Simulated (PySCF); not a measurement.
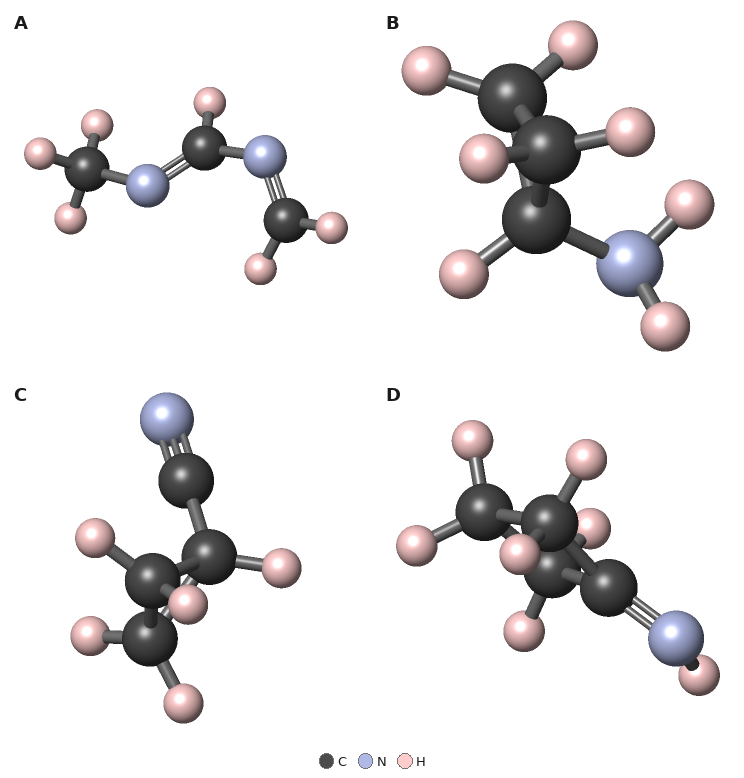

Source: calculation with PySCF.

**Which panel belongs to which SMILES?**
(1) C=N/C=N/C
(2) N#CC1CC1
(3) N=C1CCC1
(4) NC1CC1

A is (1), B is (4), C is (2), D is (3).

Time and hardware: 4 timed runs behind this (inputs of 10 to 12 atoms) needed 20 to 30 s of wall time each, on one thread of Arm Neoverse V1. The hosts were shared, so the times are rough.
